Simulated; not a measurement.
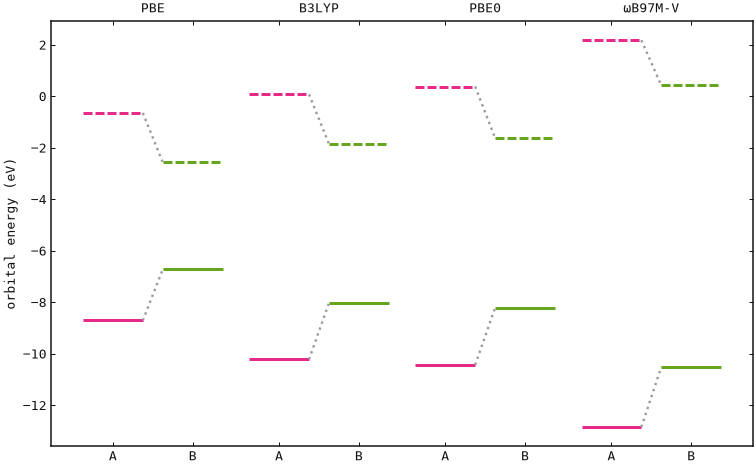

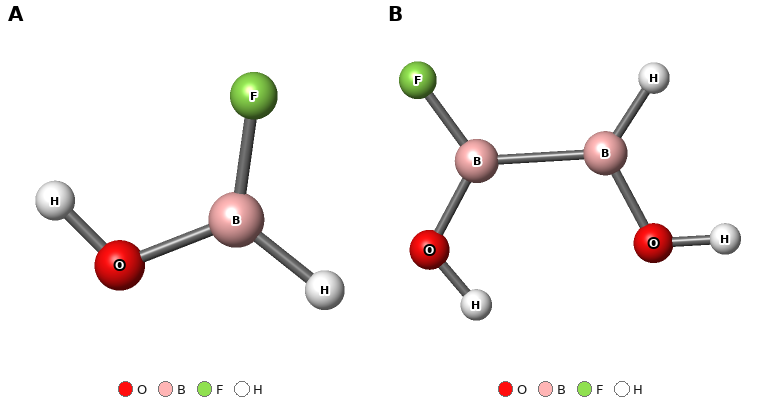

One change: A, BH₂OF (SMILES OBF), becomes B, B₂H₃O₂F (SMILES OBB(O)F). H on B is replaced by BH₂O (bound through B). HOMO (solid) and LUMO (dashed) computed in def2-TZVPP at PBE0-D4/def2-TZVP geometries, both minima by their frequencies, gas phase. Empty levels above zero depend strongly on the basis.

Q: What does the change do to HOMO and LUMO?

A: PBE: the HOMO rises by 1.99 eV, the LUMO falls by 1.92 eV, and the separation goes from 8.06 to 4.15 eV. B3LYP: the HOMO rises by 2.19 eV, the LUMO falls by 1.93 eV, and the separation goes from 10.29 to 6.18 eV. PBE0: the HOMO rises by 2.22 eV, the LUMO falls by 2.00 eV, and the separation goes from 10.81 to 6.59 eV. ωB97M-V: the HOMO rises by 2.33 eV, the LUMO falls by 1.76 eV, and the separation goes from 15.03 to 10.93 eV.

Q: Do the functionals agree on the effect?

A: They agree on the direction for both levels; the HOMO shift lies between 1.99 and 2.33 eV and the LUMO shift between −2.00 and −1.76 eV, while the separations themselves differ by up to 7.0 eV between functionals.

Caveats: one conformer of each flexible molecule.
